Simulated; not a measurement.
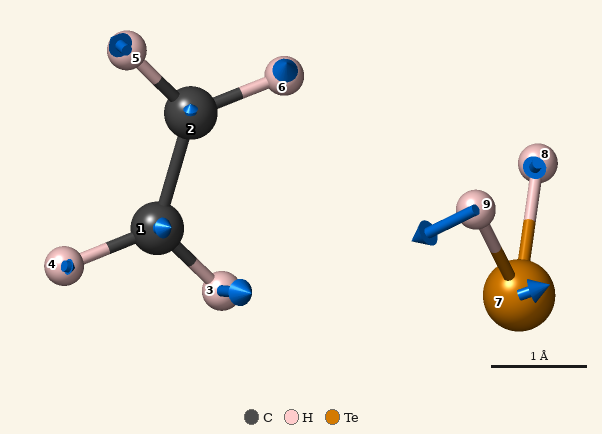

A relaxation of C$_{2}$H$_{6}$Te (coarse preliminary run). The starting structure is drawn; blue arrows show the displacements, at their true length. The two geometries are superimposed by the best rigid fit.

Style: ball-and-stick. Shown at a tilt.

All numbers below come from RKS PBE-D4/def2-SVP.

Input
```yaml
crystal:
  periodic: [false, false, false]
  atoms:
    - {symbol: C, position_ang: [-0.591700, 0.016000, -1.451500]}
    - {symbol: C, position_ang: [0.682600, 0.002700, -1.121000]}
    - {symbol: H, position_ang: [-1.315200, -0.609400, -0.953700]}
    - {symbol: H, position_ang: [-0.973800, 0.656000, -2.230100]}
    - {symbol: H, position_ang: [1.407600, 0.631500, -1.611500]}
    - {symbol: H, position_ang: [1.060300, -0.634300, -0.338100]}
    - {symbol: Te, position_ang: [-0.864700, -0.060000, 2.674600]}
    - {symbol: H, position_ang: [0.337500, -1.132500, 2.383200]}
    - {symbol: H, position_ang: [0.257500, 1.130100, 2.647900]}
basis:
  gaussian: {orbitals: def2-SVP}
hamiltonian: {xc: pbe, dispersion: d4}
relax: {f_tol: 0.03, max_steps: 250}
```

Launched with:
```bash
dft run in.yaml --threads 4 --pin off --events-out ev --progress --plain --max-ram 9574MiB
```

**Atoms of which element are displaced furthest, and by how much?**

Hydrogen: up to 0.93 Å, against 0.35 Å for tellurium.

**What happened in the run?**

Over 19 accepted moves (22 points after the start) the energy falls by 13.4 kJ/mol. The largest force component goes from 1 to 0.008 eV/Å. The line search rejected the trial steps at points 5, 9, 16 of the run. The forces were under the threshold at step 6, but the run went on from there. The atom that moves furthest after the best rigid fit is H9 (0.93 Å). By element the largest moves are H 0.93 Å, Te 0.35 Å, C 0.24 Å. Among the contacts that change: Te7–H8 1.637 → 1.681 Å, C1–H3 1.078 → 1.103 Å, C1–C2 1.317 → 1.341 Å.

Limits of the set-up: the start holds two separate molecules, 2.9 Å apart at their closest, whose relative position is a soft coordinate.

Timing: the run behind this (9 atoms in its input) took 16 s on 4 threads of Arm Neoverse V1. The host was shared, and the program was a development build.
